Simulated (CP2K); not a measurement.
# Cyanamide: C 1s absorption

Cyanamide (CH₂N₂) as a free molecule: its C 1s excitations, computed by linear-response time-dependent DFT in CP2K (PBE with 45 % exact exchange, aug-cc-pVTZ basis) at a relaxed geometry; the core level is corrected by the GW2X method. Each line is drawn as a Gaussian of 0.4 eV full width. The dashed line marks the ionisation threshold.

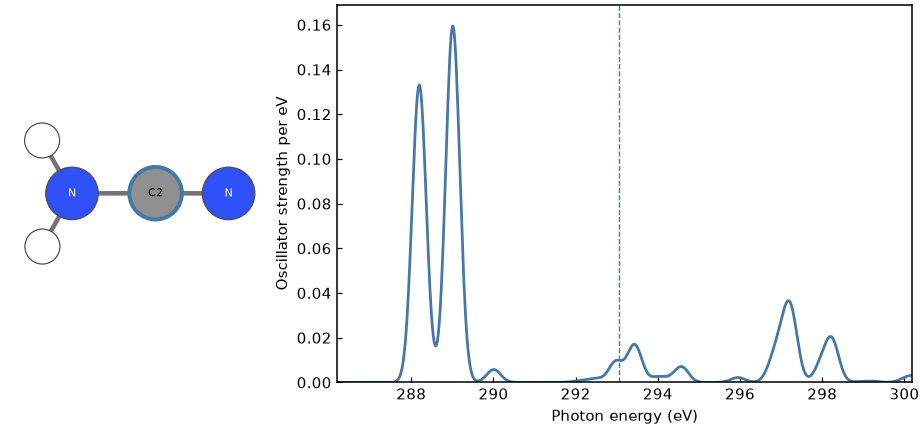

The first maximum lies at 288.2 eV, 4.9 eV below the threshold at 293.1 eV. C 1s lines computed in this way lie anywhere from about right to 2.5 eV too high, depending on the molecule; vibrations are left out. Above the threshold the continuum is cut into single lines by the finite basis, so their positions mean little.

Run time: 19 s on 2 threads of Arm Neoverse V2, shared host (CP2K, core-level spectrum, PBEh(45%), all-electron, CH2N2, 5 atoms, basis aug-cc-pVTZ).
